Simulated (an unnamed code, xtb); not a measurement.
**Ligand exchange: C3H5F + SnH3(SH) → C3H6S + SnH3F**

Species: C3H5F (allyl fluoride) `C=CCF`, singlet; SnH3(SH), singlet; C3H6S (allyl mercaptan) `C=CCS`, singlet; SnH3F `[F][SnH3]`, singlet. The partners trade F for SH: C–F and Sn–SH bonds give way to C–SH and Sn–F.

Shapes, held fixed at every level: PBE0-D4/def2-TZVP. Flexible molecules stand in one conformer, not always the lowest. Programs: unnamed code, xtb 6.7.1. Electronic energies: no zero-point or thermal term.

```json
{"level": "GFN2-xTB", "kind": "semi-empirical", "ΔE (kJ/mol)": "+9.9", "less CCSD(T)/def2-TZVPP": "+33.2", "core time (sum over the molecules)": "–"}
{"level": "HF/def2-TZVPP", "kind": "Hartree–Fock", "ΔE (kJ/mol)": "-14.5", "less CCSD(T)/def2-TZVPP": "+8.8", "core time (sum over the molecules)": "–"}
{"level": "PBE-D4/def2-TZVPP", "kind": "GGA", "ΔE (kJ/mol)": "-24.2", "less CCSD(T)/def2-TZVPP": "-0.9", "core time (sum over the molecules)": "10 s"}
{"level": "r2SCAN-D4/def2-TZVPP", "kind": "meta-GGA", "ΔE (kJ/mol)": "-25.1", "less CCSD(T)/def2-TZVPP": "-1.8", "core time (sum over the molecules)": "17 s"}
{"level": "wB97M-V/def2-TZVPP", "kind": "range-separated hybrid", "ΔE (kJ/mol)": "-24.1", "less CCSD(T)/def2-TZVPP": "-0.8", "core time (sum over the molecules)": "38 s"}
{"level": "wB97X-V/def2-TZVPP", "kind": "range-separated hybrid", "ΔE (kJ/mol)": "-25.5", "less CCSD(T)/def2-TZVPP": "-2.2", "core time (sum over the molecules)": "28 s"}
{"level": "B2PLYP/def2-TZVPP", "kind": "double hybrid", "ΔE (kJ/mol)": "-25.9", "less CCSD(T)/def2-TZVPP": "-2.6", "core time (sum over the molecules)": "21 s"}
{"level": "CCSD(T)/def2-TZVPP", "kind": "coupled cluster or CI", "ΔE (kJ/mol)": "-23.3", "less CCSD(T)/def2-TZVPP": "0.0", "core time (sum over the molecules)": "2.9 min"}
```

The highest level, CCSD(T)/def2-TZVPP, gives ΔE = -23.3 kJ/mol; the levels span -25.9 to +9.9. They disagree on the sign: 1 of 8 are positive. The column of differences is taken from that level and isn't an error. No measured value is set beside it here. For atoms past krypton def2 sets carry core potentials with scalar relativity. Correlated rows may include outer-core shells of Sn, which these sets cover unevenly. Core time is wall time times threads, on shared x86 and Arm servers, and rough.

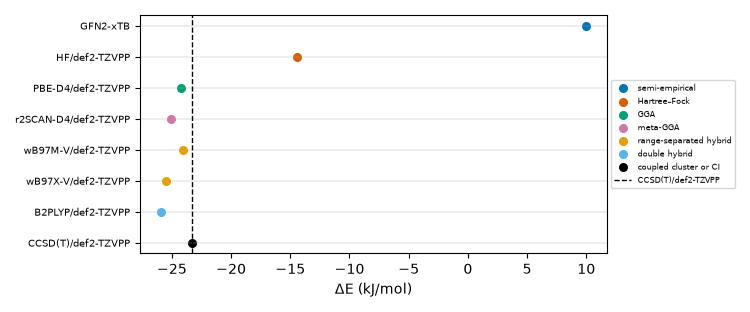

The values of the table, level by level.

Run times: wall time, on various AMD EPYC, Arm Neoverse and Intel Xeon processors (where recorded): r2SCAN-D4/def2-TZVPP single point in the unnamed code (4 runs, 5 to 10 atoms), 1.6 to 2.9 s each on 2 threads; wB97M-V/def2-TZVPP single point in the unnamed code (4 runs, 5 to 10 atoms), 3.6 to 6.5 s each on 2 threads; PBE0-D4/def2-TZVP vibrational analysis in the unnamed code (3 runs, 5 to 10 atoms), 22 to 87 s each on 2 threads. Some hosts were shared, and the unnamed code was a development build.
